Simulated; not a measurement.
# La on Ir(100): change of the work function

How does one ordered layer of La (hollow site) change the work function of Ir(100), and what dipole does each adsorbate carry?

Program: an electronic-structure code. Level of theory: plane-wave DFT, PBE, built-in PAW, in the first sound run; inputs show where later runs differ. Results are calculated unless marked as measured.

## Step 1: The structure

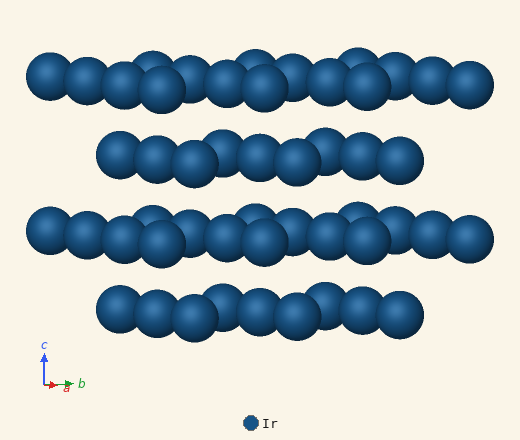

Start, viewed from the side, with the c axis up; iridium blue. 3×3×1 cells are drawn. Some periodic images of atoms are drawn too.

The cell holds 4 atoms: 4 Ir. Cell: a = 2.715 Å, b = 2.715 Å, c = 23.760 Å, α = 90.0°, β = 90.0°, γ = 90.0°. Vacuum lies along c.

## Step 2: The clean slab

The bare slab comes first, as the zero from which every change is counted. The two lowest layers are held at bulk places and the upper ones relax. The dipole correction removes the false field that a one-sided slab makes across the periodic vacuum, so each face gets a flat vacuum level of its own.

input.yaml

```yaml
crystal:
  lattice:
    - [2.7152900398, 0.0, 0.0]
    - [0.0, 2.7152900398, 0.0]
    - [0.0, 0.0, 23.76]
  atoms:
    - { symbol: Ir, position: [0.5, 0.5, 0.3787878788] }
    - { symbol: Ir, position: [0.0, 0.0, 0.4595959596] }
    - { symbol: Ir, position: [0.5, 0.5, 0.5404040404] }
    - { symbol: Ir, position: [0.0, 0.0, 0.6212121212] }
kpoints:
  mp_grid: { grid: [11, 11, 1] }
hamiltonian:
  xc: pbe
scf:
  occupations: { method: fermi_dirac, width: 0.1 }
  convergence: { dr2_threshold: 1.0e-08 }
efield:
  axis: 3
  dipole_correction: true
  ramp_position: 0.97
  ramp_width: 0.06
relax:
  f_tol: 0.02
  max_steps: 60
  constraints: [{ sites: [0, 1] }]
output:
  write_potential: true
  write_density: true
  volumetric_format: npy
```

Launch:

```console
> dft run input.yaml --threads 4 --pin off --max-ram 6144MiB --backend cpu --events-out ev --progress --plain --runs-dir out
```

Numbers of over 12 decimals in the logs are rounded to 6 here.

The program printed:

```text
Engine: dft, aarch64-unknown-linux-gnu
Pseudopotentials: kind: paw
Pseudopotential: Ir, paw, valence charge 17, recommended cutoff 420 eV (normal), Ir.paw
Functional definition: PBE
  parameter kappa = 0.804
  parameter beta = 0.066725
  exchange = pbe_x(kappa = kappa, mu = beta*pi^2/3)
  correlation = pbe_c(beta = beta)
Crystal: 4 atoms, lattice volume = 175.178 Å³
Basis set: ecut = 420 eV, 3491 PW (Γ), exchange–correlation on 40×40×320 points (8 copies of the dense FFT grid, shifted against one another)
Bands: 41, of which v1, the nominal top of the filled ones, is band 34 counted from 1 (33 counted from 0)
Symmetry: 8 space group operations
k-points: 21 of 121
Non-local potential: Ir, projectors of the file, l = 0: 3, l = 1: 2, l = 2: 2, l = 3: 1
PAW form: soft (Blöchl's): semilocal exchange-correlation on the pseudo side does not see the compensation charge
PAW one-centre angular grid: Ir, 590 points (default); XC on 64 Gauss nodes
Initial density: superposition of atomic densities (neutral atoms: chi_scale 0, normalization atom), corrected by the library's trained network
Initial wavefunctions: pseudopotential atomic-orbital guess
Functional: x = pbe(κ = 0.804, μ = 0.219515), c = pbe(β = 0.066725)
SCF iter   1: F=—  HF=-47738.584378 eV  |F-HF|=—  |Δ(HF+E_count)|=         —  Δρ=7.02e-3  dr2=6.47e-1  ethr=1.77e-3  p=0.000 e·Å  D=3.95e-14 V/Å  ΔV_dip=-0.00 eV  dr2_dipole=9.02e-7  V_vac-E_F(+/−)=5.13/5.13 eV  ⟨swp⟩=8.0  Hψ=3854  notcnv=0
efield: sawtooth ramp at fractional position 0.9700 (set: `efield.ramp_position`, or a place that a band, a saddle search or an elastic batch's reference lends), width 0.0600; the density the first Hamiltonian is built on has a dipole p = 0.000 e·Å; the dipole correction subtracts the counter field D = 3.95e-14 V/Å, which shifts the + side's vacuum level by -0.00 eV against the − side's; the planar-averaged density in the ramp window peaks in size at 9.4e-7 e/Å³
preconditioner: auto → LDOS  [metal: Δε(μ)=0.019 eV  Ē_g=5.964 eV  σ=0.100 eV  W_gap=0.05  n_scr=28 (ndim 8)  ℏωp=16.8 eV  f_vac=0.604  D(μ)=5.51/eV (n_scr^D=38)  β→1.0]
SCF iter   2: F=—  HF=-47738.564760 eV  |F-HF|=—  |Δ(HF+E_count)|=   1.96e-2  Δρ=3.60e-3  dr2=3.62e-2  ethr=9.52e-4  p=-0.000 e·Å  D=-5.24e-5 V/Å  ΔV_dip=0.00 eV  dr2_dipole=8.06e-7  V_vac-E_F(+/−)=5.47/5.47 eV  ⟨swp⟩=2.4  Hψ=1196  notcnv=0  defer=1
SCF iter   3: F=—  HF=-47738.564211 eV  |F-HF|=—  |Δ(HF+E_count)|=   5.49e-4  Δρ=2.20e-3  dr2=2.18e-2  ethr=5.32e-5  p=-0.000 e·Å  D=-8.48e-6 V/Å  ΔV_dip=0.00 eV  dr2_dipole=7.94e-8  V_vac-E_F(+/−)=5.45/5.45 eV  ⟨swp⟩=3.1  Hψ=1782  notcnv=0  defer=1
SCF iter   4: F=—  HF=-47738.560125 eV  |F-HF|=—  |Δ(HF+E_count)|=   4.09e-3  Δρ=3.44e-4  dr2=3.36e-4  ethr=3.20e-5  p=-0.000 e·Å  D=-1.22e-5 V/Å  ΔV_dip=0.00 eV  dr2_dipole=3.89e-8  V_vac-E_F(+/−)=5.51/5.51 eV  ⟨swp⟩=2.0  Hψ=1265  notcnv=0  defer=1
SCF iter   5: F=—  HF=-47738.560137 eV  |F-HF|=—  |Δ(HF+E_count)|=   1.26e-5  Δρ=1.58e-4  dr2=1.77e-4  ethr=4.94e-7  p=-0.000 e·Å  D=-6.35e-6 V/Å  ΔV_dip=0.00 eV  dr2_dipole=6.19e-9  V_vac-E_F(+/−)=5.53/5.53 eV  ⟨swp⟩=3.0  Hψ=1658  notcnv=0  defer=1
SCF iter   6: F=—  HF=-47738.560118 eV  |F-HF|=—  |Δ(HF+E_count)|=   1.93e-5  Δρ=5.79e-5  dr2=8.80e-6  ethr=2.60e-7  p=-0.000 e·Å  D=-8.23e-7 V/Å  ΔV_dip=0.00 eV  dr2_dipole=2.86e-10  V_vac-E_F(+/−)=5.55/5.55 eV  ⟨swp⟩=2.0  Hψ=1260  notcnv=0  defer=1
SCF iter   7: F=—  HF=-47738.560160 eV  |F-HF|=—  |Δ(HF+E_count)|=   4.15e-5  Δρ=1.69e-5  dr2=6.58e-7  ethr=1.29e-8  p=-0.000 e·Å  D=-2.67e-7 V/Å  ΔV_dip=0.00 eV  dr2_dipole=1.72e-10  V_vac-E_F(+/−)=5.55/5.55 eV  ⟨swp⟩=2.8  Hψ=1533  notcnv=0  defer=1
SCF iter   8: F=—  HF=-47738.560161 eV  |F-HF|=—  |Δ(HF+E_count)|=   1.75e-6  Δρ=5.60e-6  dr2=7.29e-8  ethr=9.67e-10  p=-0.000 e·Å  D=-9.17e-8 V/Å  ΔV_dip=0.00 eV  dr2_dipole=1.41e-11  V_vac-E_F(+/−)=5.55/5.55 eV  ⟨swp⟩=2.4  Hψ=1435  notcnv=0  defer=1
SCF iter   9: F=-47738.560162 eV  HF=-47738.560161 eV  |F-HF|=1.85e-8  |Δ(HF+E_count)|=   9.74e-8  Δρ=1.56e-6  dr2=4.84e-9  ethr=1.47e-11  p=-0.000 e·Å  D=-5.29e-8 V/Å  ΔV_dip=0.00 eV  dr2_dipole=1.64e-12  V_vac-E_F(+/−)=5.55/5.55 eV  ⟨swp⟩=11.0  Hψ=6817  notcnv=0
SCF 1 converged in 9 iterations: F = -47738.560162 eV  dr2 = 4.84e-9
  greatest PAW one-centre occupation: 1.000 electrons in one spin orbital (limit 2), on the Ir atom at site 1 (counted from 0), in its partial waves of l = 0
relax step   1: F+E_penalty+E_count = -47738.56016151 eV  Δ(F+E_penalty+E_count) = +0.000e0 eV  max|allowed force component| = 8.575e-1 eV/Å  Δτ_max = 0.0000 Å  (9 SCF iters, accepted)
Initial density: handed on by an earlier stage of this run
Initial wavefunctions: those handed on with the density
iter 1 solved again at ethr=2.87e-4 eV; its pass at ethr=3.10e-3 eV (dr2=1.95e-1 eV) is discarded
SCF iter   1: F=—  HF=-47738.577530 eV  |F-HF|=—  |Δ(HF+E_count)|=         —  Δρ=5.24e-3  dr2=1.84e-1  ethr=2.87e-4  p=0.000 e·Å  D=1.70e-8 V/Å  ΔV_dip=-0.00 eV  dr2_dipole=5.01e-2  V_vac-E_F(+/−)=5.53/5.53 eV  ⟨swp⟩=2.0  Hψ=3250  notcnv=0  defer=1
efield: sawtooth ramp at fractional position 0.9700 (set: `efield.ramp_position`, or a place that a band, a saddle search or an elastic batch's reference lends), width 0.0600; the density the first Hamiltonian is built on has a dipole p = 0.000 e·Å; the dipole correction subtracts the counter field D = 1.70e-8 V/Å, which shifts the + side's vacuum level by -0.00 eV against the − side's; the planar-averaged density in the ramp window peaks in size at 5.0e-6 e/Å³
preconditioner: auto → LDOS  [metal: Δε(μ)=0.011 eV  Ē_g=6.069 eV  σ=0.100 eV  W_gap=0.03  n_scr=28 (ndim 8)  ℏωp=16.8 eV  f_vac=0.605  D(μ)=5.74/eV (n_scr^D=38)  β→1.0]
SCF iter   2: F=—  HF=-47738.577158 eV  |F-HF|=—  |Δ(HF+E_count)|=   3.73e-4  Δρ=2.77e-3  dr2=3.07e-2  ethr=2.71e-4  p=0.002 e·Å  D=2.18e-3 V/Å  ΔV_dip=-0.05 eV  dr2_dipole=1.14e-4  V_vac-E_F(+/−)=5.53/5.58 eV  ⟨swp⟩=2.0  Hψ=1377  notcnv=0  defer=1
SCF iter   3: F=—  HF=-47738.569072 eV  |F-HF|=—  |Δ(HF+E_count)|=   8.09e-3  Δρ=5.76e-4  dr2=1.57e-3  ethr=4.51e-5  p=0.001 e·Å  D=8.77e-4 V/Å  ΔV_dip=-0.02 eV  dr2_dipole=2.30e-4  V_vac-E_F(+/−)=5.56/5.58 eV  ⟨swp⟩=2.4  Hψ=1384  notcnv=0  defer=1
SCF iter   4: F=—  HF=-47738.568828 eV  |F-HF|=—  |Δ(HF+E_count)|=   2.44e-4  Δρ=1.79e-4  dr2=1.32e-4  ethr=2.31e-6  p=0.001 e·Å  D=8.01e-4 V/Å  ΔV_dip=-0.02 eV  dr2_dipole=1.18e-5  V_vac-E_F(+/−)=5.56/5.58 eV  ⟨swp⟩=2.9  Hψ=1579  notcnv=0  defer=1
[...]
SCF iter   2: F=—  HF=-47738.586947 eV  |F-HF|=—  |Δ(HF+E_count)|=   1.01e-3  Δρ=1.24e-3  dr2=7.43e-3  ethr=9.36e-5  p=-0.000 e·Å  D=-9.14e-5 V/Å  ΔV_dip=0.00 eV  dr2_dipole=4.11e-4  V_vac-E_F(+/−)=5.58/5.58 eV  ⟨swp⟩=2.0  Hψ=1370  notcnv=0  defer=1
SCF iter   3: F=—  HF=-47738.585300 eV  |F-HF|=—  |Δ(HF+E_count)|=   1.65e-3  Δρ=2.94e-4  dr2=4.73e-4  ethr=1.09e-5  p=0.000 e·Å  D=3.75e-4 V/Å  ΔV_dip=-0.01 eV  dr2_dipole=1.06e-4  V_vac-E_F(+/−)=5.57/5.58 eV  ⟨swp⟩=2.8  Hψ=1483  notcnv=0  defer=1
SCF iter   4: F=—  HF=-47738.585262 eV  |F-HF|=—  |Δ(HF+E_count)|=   3.87e-5  Δρ=8.64e-5  dr2=2.12e-5  ethr=6.96e-7  p=0.000 e·Å  D=3.21e-4 V/Å  ΔV_dip=-0.01 eV  dr2_dipole=2.28e-6  V_vac-E_F(+/−)=5.57/5.58 eV  ⟨swp⟩=2.4  Hψ=1401  notcnv=0  defer=1
SCF iter   5: F=—  HF=-47738.585282 eV  |F-HF|=—  |Δ(HF+E_count)|=   1.98e-5  Δρ=3.51e-5  dr2=1.43e-6  ethr=3.12e-8  p=0.000 e·Å  D=3.84e-4 V/Å  ΔV_dip=-0.01 eV  dr2_dipole=1.89e-9  V_vac-E_F(+/−)=5.57/5.58 eV  ⟨swp⟩=2.3  Hψ=1298  notcnv=0  defer=1
SCF iter   6: F=—  HF=-47738.585293 eV  |F-HF|=—  |Δ(HF+E_count)|=   1.10e-5  Δρ=9.20e-6  dr2=2.52e-7  ethr=2.11e-9  p=0.000 e·Å  D=4.40e-4 V/Å  ΔV_dip=-0.01 eV  dr2_dipole=2.57e-9  V_vac-E_F(+/−)=5.56/5.58 eV  ⟨swp⟩=2.2  Hψ=1520  notcnv=0  defer=1
SCF iter   7: F=—  HF=-47738.585293 eV  |F-HF|=—  |Δ(HF+E_count)|=   4.83e-7  Δρ=3.72e-6  dr2=4.57e-8  ethr=3.71e-10  p=0.000 e·Å  D=4.57e-4 V/Å  ΔV_dip=-0.01 eV  dr2_dipole=1.22e-11  V_vac-E_F(+/−)=5.56/5.57 eV  ⟨swp⟩=2.6  Hψ=1464  notcnv=0  defer=1
SCF iter   8: F=-47738.585293 eV  HF=-47738.585293 eV  |F-HF|=1.40e-8  |Δ(HF+E_count)|=   5.83e-8  Δρ=1.26e-6  dr2=5.38e-9  ethr=1.47e-11  p=0.000 e·Å  D=4.76e-4 V/Å  ΔV_dip=-0.01 eV  dr2_dipole=2.68e-10  V_vac-E_F(+/−)=5.56/5.57 eV  ⟨swp⟩=11.1  Hψ=6625  notcnv=0
SCF 3 converged in 8 iterations: F = -47738.585293 eV  dr2 = 5.38e-9
relax step   3: F+E_penalty+E_count = -47738.58529312 eV  Δ(F+E_penalty+E_count) = -1.642e-2 eV  max|allowed force component| = 3.401e-2 eV/Å  Δτ_max = 0.0287 Å  (8 SCF iters, accepted)
[...]
relax step   4: F+E_penalty+E_count = -47738.58520070 eV  Δ(F+E_penalty+E_count) = +9.242e-5 eV  max|allowed force component| = 2.848e-2 eV/Å  Δτ_max = 0.0091 Å  (7 SCF iters, rejected (line search))
SCF iter   1: F=—  HF=-47738.585387 eV  |F-HF|=—  |Δ(HF+E_count)|=         —  Δρ=3.78e-4  dr2=1.21e-3  ethr=1.42e-5  p=0.000 e·Å  D=5.01e-4 V/Å  ΔV_dip=-0.01 eV  dr2_dipole=3.97e-4  V_vac-E_F(+/−)=5.56/5.57 eV  ⟨swp⟩=2.1  Hψ=1721  notcnv=0  defer=1
efield: sawtooth ramp at fractional position 0.9700 (set: `efield.ramp_position`, or a place that a band, a saddle search or an elastic batch's reference lends), width 0.0600; the density the first Hamiltonian is built on has a dipole p = 0.000 e·Å; the dipole correction subtracts the counter field D = 5.01e-4 V/Å, which shifts the + side's vacuum level by -0.01 eV against the − side's; the planar-averaged density in the ramp window peaks in size at 4.2e-6 e/Å³
preconditioner: auto → LDOS  [metal: Δε(μ)=0.027 eV  Ē_g=6.023 eV  σ=0.100 eV  W_gap=0.07  n_scr=28 (ndim 8)  ℏωp=16.8 eV  f_vac=0.604  D(μ)=5.74/eV (n_scr^D=38)  β→1.0]
SCF iter   2: F=—  HF=-47738.585325 eV  |F-HF|=—  |Δ(HF+E_count)|=   6.21e-5  Δρ=1.09e-4  dr2=1.02e-4  ethr=1.77e-6  p=0.000 e·Å  D=4.51e-4 V/Å  ΔV_dip=-0.01 eV  dr2_dipole=2.77e-5  V_vac-E_F(+/−)=5.56/5.57 eV  ⟨swp⟩=2.0  Hψ=1367  notcnv=0  defer=1
SCF iter   3: F=—  HF=-47738.585329 eV  |F-HF|=—  |Δ(HF+E_count)|=   4.04e-6  Δρ=8.07e-5  dr2=2.26e-5  ethr=1.50e-7  p=0.000 e·Å  D=4.68e-4 V/Å  ΔV_dip=-0.01 eV  dr2_dipole=4.24e-8  V_vac-E_F(+/−)=5.56/5.57 eV  ⟨swp⟩=3.0  Hψ=1693  notcnv=0  defer=1
SCF iter   4: F=—  HF=-47738.585340 eV  |F-HF|=—  |Δ(HF+E_count)|=   1.13e-5  Δρ=1.43e-5  dr2=7.69e-7  ethr=3.33e-8  p=0.000 e·Å  D=4.52e-4 V/Å  ΔV_dip=-0.01 eV  dr2_dipole=1.37e-8  V_vac-E_F(+/−)=5.56/5.57 eV  ⟨swp⟩=2.4  Hψ=1450  notcnv=0  defer=1
SCF iter   5: F=—  HF=-47738.585351 eV  |F-HF|=—  |Δ(HF+E_count)|=   1.08e-5  Δρ=4.45e-6  dr2=3.67e-8  ethr=1.13e-9  p=0.000 e·Å  D=4.70e-4 V/Å  ΔV_dip=-0.01 eV  dr2_dipole=1.36e-9  V_vac-E_F(+/−)=5.56/5.57 eV  ⟨swp⟩=2.5  Hψ=1580  notcnv=0  defer=1
SCF iter   6: F=-47738.585351 eV  HF=-47738.585351 eV  |F-HF|=3.20e-8  |Δ(HF+E_count)|=   1.94e-7  Δρ=1.42e-6  dr2=7.63e-9  ethr=1.47e-11  p=0.000 e·Å  D=4.75e-4 V/Å  ΔV_dip=-0.01 eV  dr2_dipole=3.51e-10  V_vac-E_F(+/−)=5.56/5.57 eV  ⟨swp⟩=10.8  Hψ=6610  notcnv=0
SCF 5 converged in 6 iterations: F = -47738.585351 eV  dr2 = 7.63e-9
relax step   5: F+E_penalty+E_count = -47738.58535135 eV  Δ(F+E_penalty+E_count) = -5.823e-5 eV  max|allowed force component| = 3.086e-4 eV/Å  Δτ_max = 0.0035 Å  (6 SCF iters, accepted)
NSCF: frozen V_eff on 21 k-points
the band table was solved once a step of the walk had ended and its energy, with any forces and stress, was formed, with the checks that follow a solve (4279 applications of the Hamiltonian). They found nothing against the state; the energy, forces and stress were not computed again (output.eigenvalues in the input reference)
WARN: The output density's exchange-correlation potential varies sharply where the density is thin. Do not read a vacuum level from v_tot or v_xc, or from such a field of the output density. On a cell that repeats whose density bears no net charge and no dipole along the vacuum's axis use v_es (v_loc + v_h of the components); under efield.dipole_correction with no amplitude use v_es + v_field, which holds any externa [...]
SCF converged after 6 iterations
Free energy (F): -47738.585351 eV
Harris-Foulkes:  -47738.585351 eV  (|F-HF|=3.20e-8)
Internal energy: -47738.399720 eV  (E = F + TS)
E sigma→0 (E₀):  -47738.492536 eV
Entropy (-TS):   -0.185631 eV (-46.408 meV/atom)
Fermi energy:    4.533024 eV
Dipole field:    D = 0.000448 V/Å  (p = 0.000434 e·Å, saw-weighted, corrected)
Work function:   Φ+ = 5.5623 eV   Φ− = 5.5729 eV
Levels:          The Fermi level and band energies are counted from a zero that moves with the ramp; work functions are not
--- Per-component energies (eV) ---
  E_band       = -1742.847619
  E_kinetic    = 2485.639137
  E_local      = -108957.000603  (includes V_loc(G=0)·N_el)
  E_nonlocal   = 292.594751
  E_hartree    = 53278.981396
  E_xc         = -1067.334510
  E_vxc        = -1194.110120  (∫ρ·V_xc dr)
  E_paw        = -36893.863222  (= ΣΔE_a)
  E_vpaw       = -927.939207  (= ΣTr[D̂ρ^β])
  E_aug_tail   = 0.000225  (compensation charges beyond the density's cutoff)
  E_efield     = 0.000000  (sawtooth field / dipole correction)
  E_vefield    = -0.000236  (∫n·V_field dr)
  E_ewald      = 43122.583107
  E_smearing   = -0.185631  (= −TS)
  E_closure    = -0.000000  (closes the sum)
  Σ components = -47738.585351   (vs F -47738.585351, Δ=0.00e0)
--- Forces (eV/Å), atoms counted from 1 ---
  atom   1  Ir     0.00000000     0.00000000     0.62766888
  atom   2  Ir     0.00000000     0.00000000    -0.62706372
  atom   3  Ir    -0.00000000     0.00000000    -0.00030859
  atom   4  Ir    -0.00000000     0.00000000    -0.00027232
  max |Σ_I F_I| component: 2.42e-5 eV/Å
--- Band table (eV; the first three rows and the last of 21) ---
  k-point 0: bands = [... 30 lower, 3.1853, 3.6896, 4.3762, 4.4577, 4.4577, 4.6555, 5.3321, 5.5797, ... 3 higher]
  k-point 1: bands = [... 30 lower, 3.2180, 3.5807, 3.6199, 3.8227, 4.5951, 4.8457, 5.0581, 5.4072, ... 3 higher]
  k-point 2: bands = [... 30 lower, 3.1187, 3.3343, 3.3944, 3.4710, 4.3844, 4.6736, 4.7374, 5.3763, ... 3 higher]
  k-point 20: bands = [... 30 lower, 4.9491, 5.0186, 5.5535, 5.8362, 6.3439, 6.5302, 7.4516, 8.8027, ... 3 higher]
--- Relaxed structure (5 steps of the walk, 4 accepted, 0 SCFs on fresh bases) ---
  F+E_penalty+E_count = -47738.58535135 eV   max|allowed force component| = 3.086e-4 eV/Å
  atoms:
    - { symbol: Ir, position: [0.5, 0.5, 0.3787878788] }
    - { symbol: Ir, position: [0.0, 0.0, 0.4595959596] }
    - { symbol: Ir, position: [0.5, 0.5, 0.542406] }
    - { symbol: Ir, position: [0, 0.0, 0.620517] }
```

Elapsed: 55 s, on 4 threads of Arm Neoverse N1, shared host; peak memory 0.49 GiB.

The steps of the relaxation:

| step | energy less that of the first step (eV) | largest force component (eV/Å) |
| --- | --- | --- |
| 1 | 0.0000 | 0.8575 |
| 2 | -0.0087 | 0.6937 |
| 3 | -0.0251 | 0.0340 |
| 4 | -0.0250 | 0.0285 |
| 5 | -0.0252 | 0.0003 |

Relaxation step 4 was tried and not accepted.

Forces are held to the 8 operations that the run works with; a distortion that breaks them can't arise in this run.

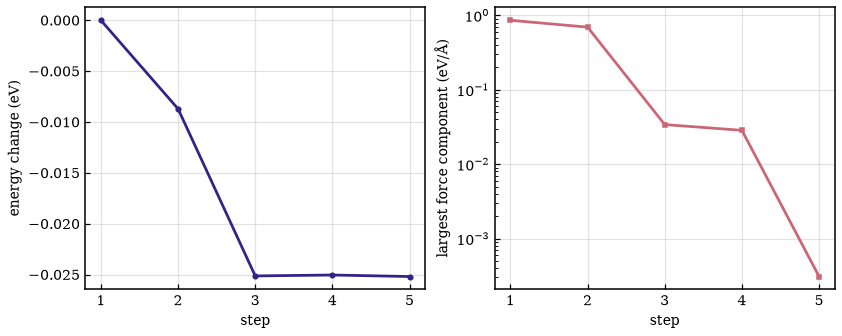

Energy and largest force along the relaxation.

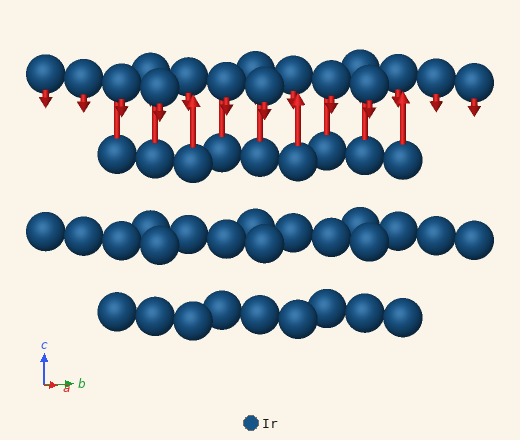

Displacements in the relaxation, exaggerated; the longest in the cell stands for 0.05 Å. 3×3×1 cells are drawn. Some periodic images of atoms are drawn too.

The atoms that moved most (Å):

| atom | dx | dy | dz | length |
| --- | --- | --- | --- | --- |
| Ir3 | 0.000 | 0.000 | 0.048 | 0.048 |
| Ir4 | 0.000 | 0.000 | -0.017 | 0.017 |

Final coordinates:

```xyz
4
Lattice="2.7153 0.0000 0.0000 0.0000 2.7153 0.0000 0.0000 0.0000 23.7600" Properties=species:S:1:pos:R:3
Ir    1.3576    1.3576    9.0000
Ir    0.0000    0.0000   10.9200
Ir    1.3576    1.3576   12.8876
Ir    0.0000    0.0000   14.7435
```

Numbers from this step:

* energy at zero smearing: -47738.4925 eV
* work function, upper face: 5.562 eV
* dipole along the normal: 4.34e-4 e·Å

Running mean over 1.92 Å of the planar mean; the ramp of the sawtooth is left out. Electron's electrostatic potential energy less the Fermi level against z:

| z (Å) | electron's electrostatic potential energy less the Fermi level (eV) |
| --- | --- |
| 4 | 5.57 |
| 6 | 5.52 |
| 8 | -3.50 |
| 10 | -13.2 |
| 12 | -13.0 |
| 14 | -13.9 |
| 16 | -0.288 |
| 18 | 5.53 |
| 20 | 5.56 |

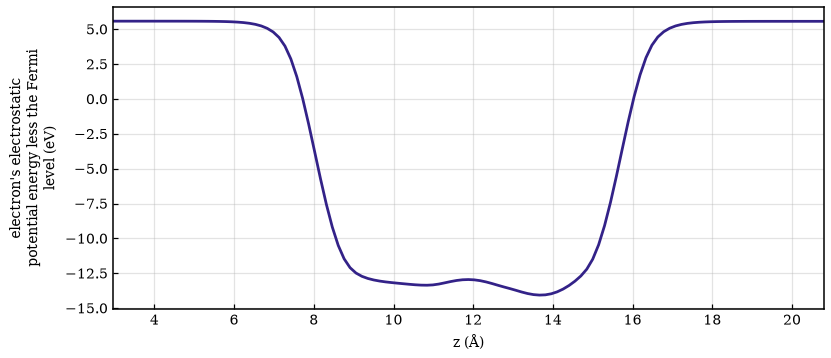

Electron's electrostatic potential energy less the Fermi level against z.

The relaxation took 5 steps and lowered the energy by 0.025 eV; the largest force on the free atoms ends at 3.1e-4 eV/Å.

The work function of the upper face is 5.56 eV.

[end of part 1 of 4]

[Logs are printed without paths, hosts, clocks, repeated set-up lines and the standing remarks that a program may print on its own settings, such as how far it seeks lower states.]

[Hosts, paths, dates, database ids (printed as entryN), source tags and the programs' standing remarks are cut or masked in the printed files.]

[Maps of the electrostatic potential energy from the program leave out the sawtooth potential of an applied field or a dipole correction, so their vacuum need not be flat; planar profiles and work functions include it.]
